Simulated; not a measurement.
# Where Mg sits on Pd(100)

Mg atoms on one face of a Pd(100) slab of four planes, one for every four atoms of the outermost plane. The atoms were relaxed with LDA. Deeper planes are drawn paler.

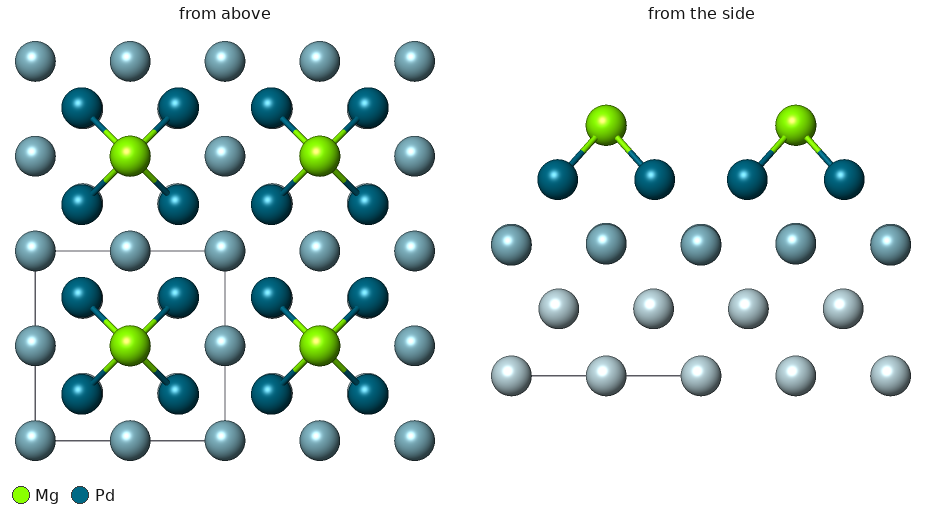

Each Mg sits in a hollow between four atoms, 1.58 Å above the outermost plane of Pd, with Mg–Pd distances of 2.54 Å. Whether another site would be lower in energy isn't told by this run.

Run time: 5 min on 4 threads of Arm Neoverse V1, shared host (relaxation of atoms and DOS, LDA, MgPd16, 17 atoms, k-mesh 6×6×1, cutoff 420 eV).
